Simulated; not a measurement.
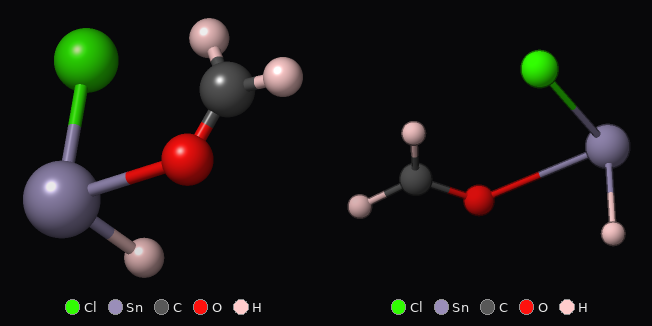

Both panels show the same species.

What is the molecular formula?

Answer. CH₃ClOSn, 7 atoms: 1 carbon, 3 hydrogen, 1 chlorine, 1 oxygen and 1 tin.

What is the point group of this geometry?

Answer. C1.

More results for the same structure follow; atom numbers are the same in all pictures, views and colours differ. The geometry was computed by an optimisation with PBE0-D4/def2-TZVP.

**Electronic properties**

Properties computed with RKS HSE06 (plane-wave form)-D4/def2-TZVPP, core potentials on Sn.

Give the HOMO energy (Kohn–Sham orbital) at this level.

Answer. −6.03 eV.

Estimate the dispersion correction.

Answer. −13.7 kJ/mol.

Estimate the LUMO energy (Kohn–Sham orbital).

Answer. −2.92 eV.

**Vibrations**

Harmonic vibrations computed with RKS PBE0-D4/def2-TZVP, core potentials on Sn at a stationary point of the same level.

How many vibrational modes are there, and where do they lie?

Answer. 15 modes: 97, 133, 187, 261, 311, 312, 491, 582, 1222, 1272, 1504, 1702, 1778, 2984, 3093 cm⁻¹.

**Dipole moment**

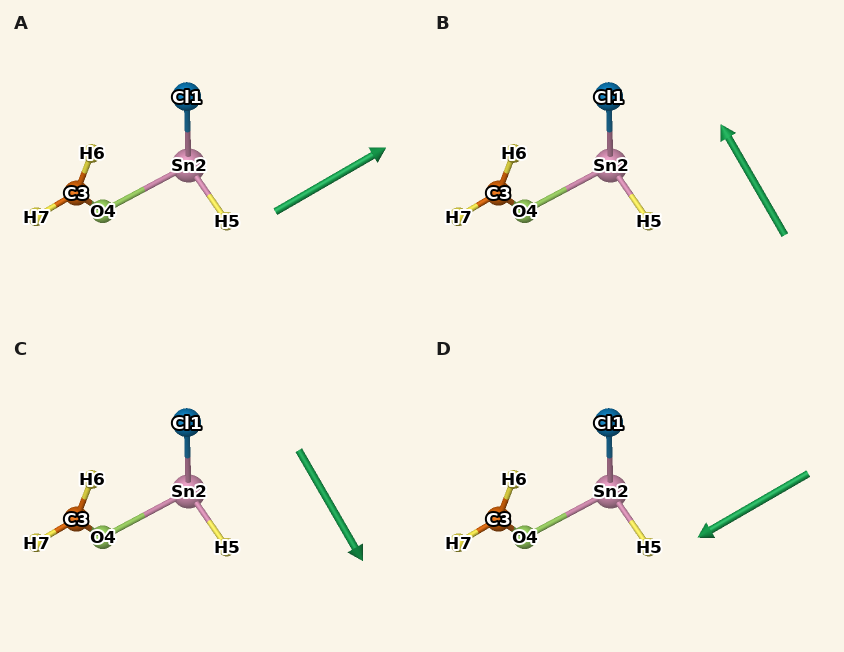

The same molecule four times, each with an arrow. Properties computed with RKS PBE-D4/def2-TZVPP, core potentials on Sn.

Which arrow points along the dipole moment, from the negative to the positive end?

Answer. D. The dipole moment is 3.42 D; it points from the side of Cl1 to the side of H7 (the outermost atoms at the two ends).

Time and hardware: 4 timed runs behind this (inputs of 7 atoms) needed 3.4 s to 2.4 min of wall time each, on 2 threads of Arm Neoverse V1. Among them: PBE-D4/def2-TZVPP single point, 3.4 s; PBE0-D4/def2-TZVP relaxation, 39 s; PBE0-D4/def2-TZVP vibrational analysis, 2.4 min. The times give a sense of scale, and aren't a controlled comparison. The hosts were shared, so the times are rough. The program was a development build.
